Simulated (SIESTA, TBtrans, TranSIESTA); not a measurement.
# Transport through 1 layer of Cu in Pt(100), on the host's in-plane sites, first of a series, part 4 of 4

How does the conductance change along a series of junctions, the first being 1 layer of Cu in Pt(100), on the host's in-plane sites? The current runs along the third cell vector; the first and last atoms are layers of the leads.

SIESTA 5.4.2, TranSIESTA 5.4.2 and TBtrans 5.4.2; LDA, numerical atomic orbitals (SZP), PseudoDojo norm-conserving files converted to PSML; Green functions with half-infinite leads (the session's first sound run).

So far, conductance (G₀): step 4 (transmission at zero bias, 14 atoms, case layers 1) 1.10; step 6 (2 layers of Cu in Pt(100), on the host's in-plane sites, case …) 0.700; step 8 (16 atoms, case layers 3) 0.697; step 10 (16 atoms, case layers 4) 0.703; step 12 (18 atoms, case layers 5) 0.697.

## (14) Transmission at zero bias, 18 atoms, case layers 6

This step: LDA, numerical atomic orbitals (SZP), PseudoDojo norm-conserving files converted to PSML; open system by non-equilibrium Green functions (TBtrans 5.4.2).

TBT.fdf

```
TS.Voltage 0 eV
%block TBT.k
  18 0 0 0.0
  0 18 0 0.0
  0 0 1 0.0
%endblock TBT.k
%block TBT.Contour.line
  from -1.02 eV to 1.02 eV
  delta 0.04 eV
  method mid-rule
%endblock TBT.Contour.line
TBT.T.Bulk true
TBT.DOS.Gf true
TBT.T.Eig 0
TBT.Elecs.Eta 0.0001 eV
%include DEV.fdf
```

Started as:

```
$ OMP_NUM_THREADS=1 mpirun -n 4 tbtrans TBT.fdf > s5.tbt0.out
```

The log of the run:

```text
[set-up: chosen lines alone; mixer, timer, moment and ruler lines and repeats of a warning are left out throughout]
                           *  WELCOME TO TBtrans  *
reinit: Reading from file TBT.fdf
reinit: System Label: DEV
tbt: Number of transport k-points = 164
tbt: Electronic temperature (reference)             =  300.0000 K
tbt: No applied bias
tbt:           >> Electrodes <<
tbt: >> Left
tbt:   Chemical shift                               =    0.000000 eV
tbt:   Electronic temperature                       =  300.000000 K
[...]
tbt:   Electronic temperature                       =  300.000000 K
tbt:   Electrode self-energy imaginary Eta          =  0.1000E-03 eV
ts:              >> TBtrans contour <<
 Left principal cell is perfect!
 Right principal cell is perfect!
Region (10): [A]-device
  [ 5 -- 14 ]
  [ 1 -- 4 ]
  [ 5 -- 8 ]
  [ 15 -- 18 ]
  [ 11 -- 14 ]
Region (4): [TRI] device region
tbt: [memory] sum of electrode and sparse: 4.117 MB
tbt: Estimated file size of DEV.TBT.nc: 7.571 MB
[...]
Currents (ensure entire Fermi function window):
Left -> Right, V [V] / I [A]:  0.00000     V /  0.00000     A
Left -> Right, V [V] / P [W]:  0.00000     V /  0.00000     W
```

Elapsed: 43 s, on 4 MPI ranks of Arm Neoverse V1, shared host; peak memory 0.21 GiB.

One spin. Table of transmission by energy, zero at the Fermi level:

```
energy (eV)  transmission
     -1.000         0.510
     -0.920         0.544
     -0.800         0.645
     -0.720         0.689
     -0.600         0.673
     -0.520         0.652
     -0.400         0.732
     -0.360         0.752
     -0.320         0.731
     -0.200         0.746
     -0.160         0.770
     -0.120         0.739
      0.000         0.701
      0.080         0.724
      0.120         0.710
      0.200         0.673
      0.320         0.669
      0.400         0.670
      0.480         0.667
      0.600         0.663
      0.720         0.646
      0.800         0.663
      0.880         0.656
      1.000         0.730
```

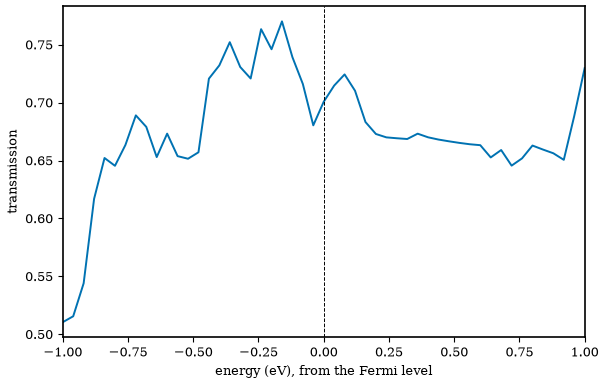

Transmission, plotted against energy.

The conductance is 0.703 G0, 0.64 times that of the case layers 1. Per area that is a resistance of 0.00145 Ω µm², or 0.966 fΩ m² once the contact resistance of the lead's 2.118 channels (thermal mean) is taken off.

## (15) The series together

The runs compared:

```
    case  conductance (G₀)
layers 1             1.103
layers 2            0.7002
layers 3            0.6971
layers 4            0.7025
layers 5            0.6966
layers 6            0.7031
```

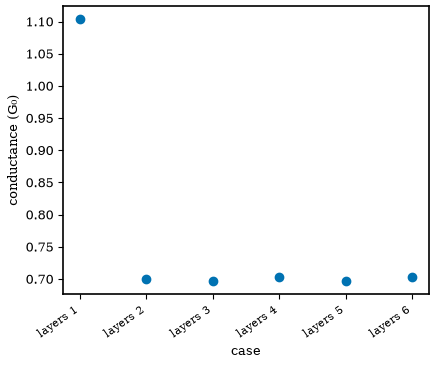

The series as plots.

The runs together. Transmission against energy, zero at the Fermi level:

```
energy (eV)  layers 1  layers 2  layers 3  layers 4  layers 5  layers 6
     -1.000      1.25     0.872     0.697     0.539     0.557     0.510
     -0.920      1.34     0.897     0.724     0.632     0.637     0.544
     -0.880      1.33     0.893     0.742     0.672     0.650     0.617
     -0.800      1.24     0.841     0.722     0.676     0.621     0.645
     -0.760      1.26     0.819     0.694     0.721     0.623     0.663
     -0.600      1.27     0.779     0.723     0.646     0.673     0.673
     -0.400      1.35     0.827     0.855     0.751     0.782     0.732
     -0.360      1.33     0.835     0.869     0.756     0.784     0.752
     -0.240      1.38     0.790     0.813     0.747     0.767     0.763
     -0.200      1.33     0.773     0.776     0.743     0.738     0.746
     -0.160      1.34     0.786     0.781     0.763     0.745     0.770
      0.000      1.09     0.699     0.702     0.710     0.695     0.701
      0.200     0.821     0.679     0.663     0.682     0.650     0.673
      0.400     0.741     0.696     0.674     0.700     0.666     0.670
      0.600     0.727     0.697     0.663     0.692     0.663     0.663
      0.800     0.749     0.725     0.701     0.696     0.661     0.663
      1.000     0.848     0.813     0.759     0.763     0.750     0.730
```

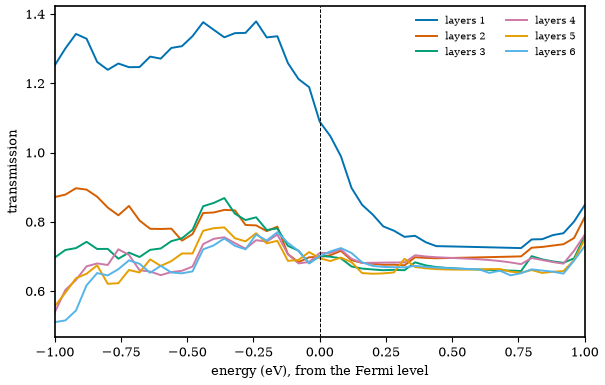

Transmission against energy.

## (16) Trend over the series

This step: conductance over a series of junctions (SIESTA post-processed).

The members are gathered to read the trend.

The conductance by layers:

```
layers  conductance (G0 = 2e²/h, a cell)
  1.00                              1.10
  2.00                             0.700
  3.00                             0.697
  4.00                             0.703
  5.00                             0.697
  6.00                             0.703
```

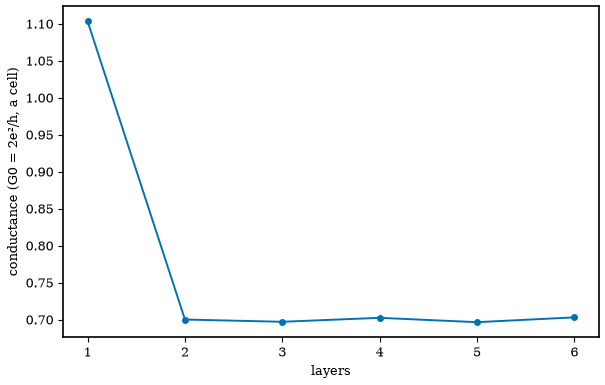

Conductance, plotted against layers.

## (17) Summary of results

| Item | Value |
| --- | --- |
| conductance, layers 1 | 1.10 G₀ |
| conductance, layers 6 | 0.703 G₀ |

What this shows: The conductance goes from 1.10 to 0.703 G0 as the number of layers goes from 1 to 6, not monotonically: its largest value, 1.10 G0, lies at 1 and its least, 0.697 G0, at 5. In the case layers 1 the junction passes 52 % of what the lead's channels allow. The geometry stands as built, unrelaxed. The transverse mesh and the energy step were not refined, so the conductance is not shown to be converged. TranSIESTA warns that the electrodes have fewer than the 20 k-points along the current that it recommends. The film keeps the host's in-plane lattice and layer stacking, a strained phase that need not be stable. Spin-orbit coupling is left out. Of the session's 19 records, 5 are not shown: repeated electrode runs and relaxations, cycles of the same form as earlier ones, some side tests of settings, or summaries that rest on unsound runs.

[Logs are printed without paths, hosts, clocks, repeated set-up lines and the standing remarks that a program may print on its own settings, such as how far it seeks lower states.]

[Hosts, paths, dates, database ids (printed as entryN), source tags and the programs' standing remarks are cut or masked in the printed files.]

[The hand estimate by Mott's formula is printed only where it lies within 25 % of the full integral.]
